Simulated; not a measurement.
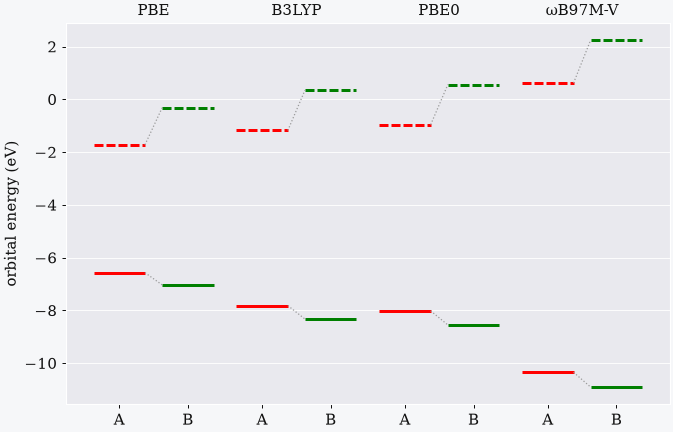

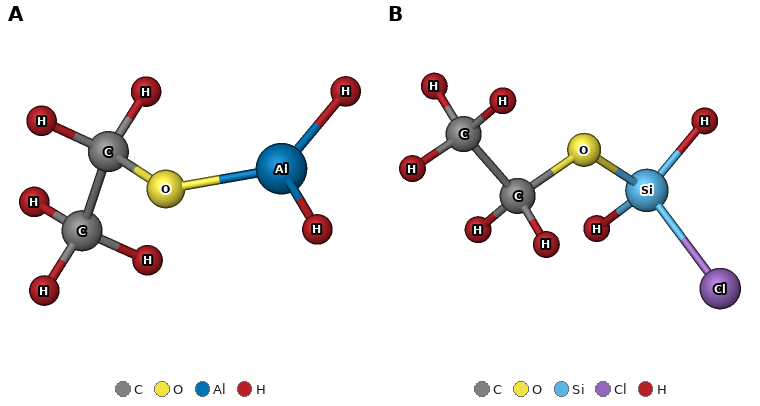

One change: A, C₂H₇AlO (SMILES CC[O][AlH2]), becomes B, C₂H₇ClOSi (SMILES CCO[SiH2]Cl). AlH₂ on O is replaced by SiH₂Cl (bound through Si). HOMO (solid) and LUMO (dashed) computed in def2-TZVPP at PBE0-D4/def2-TZVP geometries, both minima by their frequencies, gas phase. Empty levels above zero depend strongly on the basis.

Q: What does the change do to HOMO and LUMO?

A: PBE: the HOMO falls by 0.46 eV, the LUMO rises by 1.40 eV, and the separation goes from 4.85 to 6.71 eV. B3LYP: the HOMO falls by 0.51 eV, the LUMO rises by 1.53 eV, and the separation goes from 6.64 to 8.68 eV. PBE0: the HOMO falls by 0.53 eV, the LUMO rises by 1.52 eV, and the separation goes from 7.06 to 9.11 eV. ωB97M-V: the HOMO falls by 0.56 eV, the LUMO rises by 1.63 eV, and the separation goes from 10.96 to 13.16 eV.

Q: Do the functionals agree on the effect?

A: They agree on the direction for both levels; the HOMO shift lies between −0.56 and −0.46 eV and the LUMO shift between 1.40 and 1.63 eV, while the separations themselves differ by up to 6.4 eV between functionals.

Caveats: one conformer of each flexible molecule.
